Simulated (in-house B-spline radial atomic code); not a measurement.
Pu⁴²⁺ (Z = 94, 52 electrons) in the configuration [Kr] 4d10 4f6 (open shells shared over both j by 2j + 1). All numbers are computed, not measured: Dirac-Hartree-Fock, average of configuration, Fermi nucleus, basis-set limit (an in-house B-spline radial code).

```
Z = 94
electrons = 52.0
configuration = [Kr] 4d10 4f6
hamiltonian = dirac
method = hf
spin_polarised = False
nucleus = fermi
rms_radius = 5.8948
mass_number = 244
atomic_mass = 244.064204401
speed_of_light = 137.035999084
```

Wanted: the electron density ρ(r) on a logarithmic scale.

The density falls from 5.0×10⁶ electrons/bohr³ at the inner end (r = 0.00021 bohr) to 0.001 at r = 0.951 bohr, a common measure of the size of an atom or ion. The steps in the slope mark the shells; the radial density has its minima at 0.018, 0.073 and 0.21 bohr.

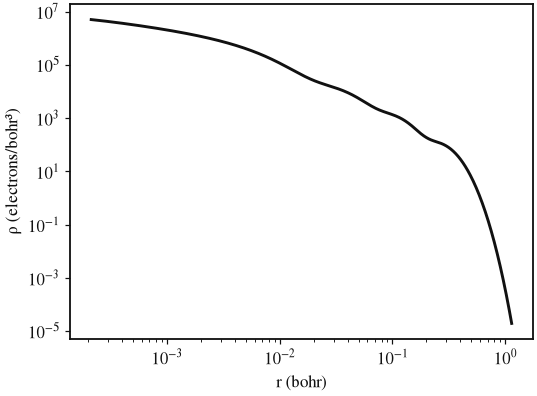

Run time: a run of the calculation behind this took 0.71 s (wall time) on one thread (processor not recorded).
